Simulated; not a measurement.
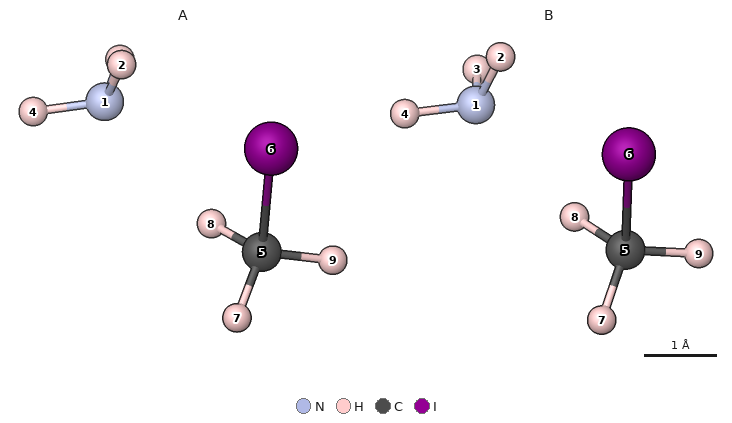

Two geometries of CH6IN, drawn at one scale. One is the start of a relaxation, the other its converged end. The picture is a ball-and-stick view, seen from a free direction.

Level of theory: RKS PBE0-D4/def2-TZVP. Settings: force threshold 0.005 eV/Å; at most 200 steps.

> Which geometry has the lower energy?

Structure A is the relaxed one. Over 16 geometry steps the energy falls by 1.26 kcal/mol. The largest force component goes from 0.81 to 0.0039 eV/Å. The forces were under the threshold at step 14 (counted from 0), but the run went on from there. The largest move after the best rigid fit is that of H2, 0.25 Å. By element the largest moves are H 0.25 Å, I 0.19 Å, N 0.08 Å, C 0.05 Å. Some distances before and after: C5–I6 2.172 → 2.133 Å, C5–H8 1.110 → 1.089 Å, C5–H7 1.103 → 1.086 Å, N1–H2 1.031 → 1.014 Å. Bond angles that change, for instance: H2–N1–H4 104.9° → 107.2°.

Limits of the set-up: the start holds two separate molecules, 2.2 Å apart at their closest, whose relative position is a soft coordinate.

The PBE0-D4/def2-TZVP relaxation behind this (9 atoms in its input) took 19 s of wall time on 4 threads of AMD EPYC 9R14. Launch command: `dft run in.yaml --threads 4 --pin off --events-out ev --progress --plain --max-ram 9574MiB`. The host was shared with other jobs. The program was a development build.
